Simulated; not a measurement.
# 1T-IrO₂ bilayer: how its atoms lie

1T-IrO₂ bilayer; a = 3.107 Å in the plane. The atoms were relaxed with PBEsol with D3(BJ) dispersion.

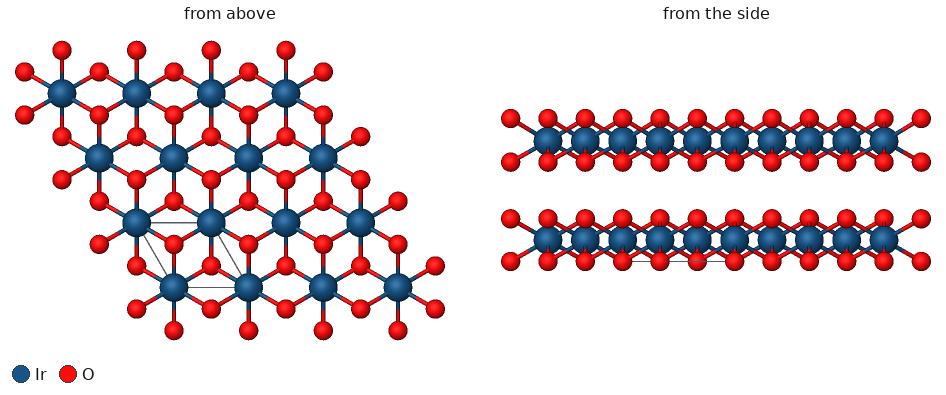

Two layers lie on one another. The gap between them, from the highest nuclei of one to the lowest of the next, measures 2.36 Å, and no bonds cross it. The closest atoms on its two sides are 2.96 Å apart. Around each Ir lie six O, 1.99–2.03 Å away.

The run (relaxation of atoms, PBEsol-D3(BJ), IrO2, 6 atoms, charge -0.125367, k-mesh 24×24×1, cutoff 420 eV) took 1.9 min on 4 threads of Arm Neoverse V1, shared host.
